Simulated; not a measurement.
```yaml
crystal:
  periodic: [false, false, false]
  atoms:
    - {symbol: C, position_ang: [-0.861528, 0.517820, -0.791352]}
    - {symbol: Si, position_ang: [0.813032, -0.244101, -0.797414]}
    - {symbol: O, position_ang: [1.087584, -1.458340, 0.742276]}
    - {symbol: H, position_ang: [-0.970839, 0.416758, -1.867023]}
    - {symbol: H, position_ang: [-1.703063, 0.991524, -0.293315]}
    - {symbol: H, position_ang: [1.876622, 0.781141, -0.646898]}
    - {symbol: H, position_ang: [0.991704, -0.954049, -2.095270]}
    - {symbol: H, position_ang: [0.477979, -2.191855, 0.833131]}
basis:
  gaussian: {orbitals: def2-TZVPP}
magnetization: {spin_polarized: true, initial_magnetization: 1}
correlation: {method: ccsd_t}
scf: {omitted_lower_state_checks: [cluster_reference]}
```

Geometry: moved along internal coordinates away from the minimum.

Describe the molecule in this file.

The molecule is CH₅OSi. SMILES: `[CH2][SiH2]O`. It has no ring. Among its groups: Si–H bond, Si–O bond. It is an open-shell species. Coordination, clear cases only: 1 Si tetrahedral; 1 O bent.

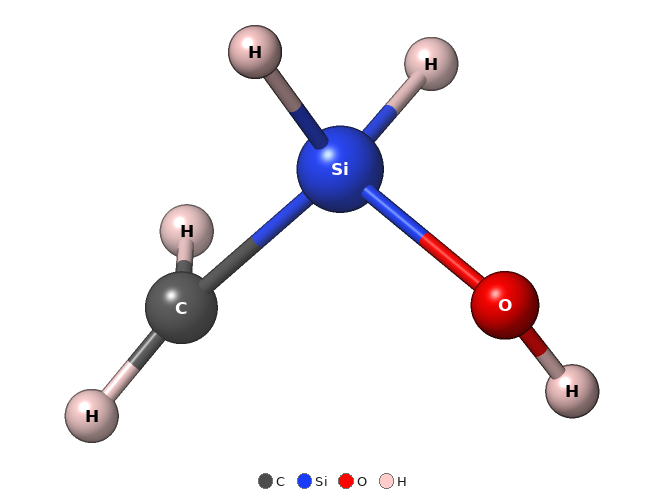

Figure made from data computed with an electronic-structure code.

Time and hardware: the CCSD(T)/def2-TZVPP run behind this (8 atoms in its input) needed 97 s (wall time) on 4 threads (processor not recorded). The program was a development build.
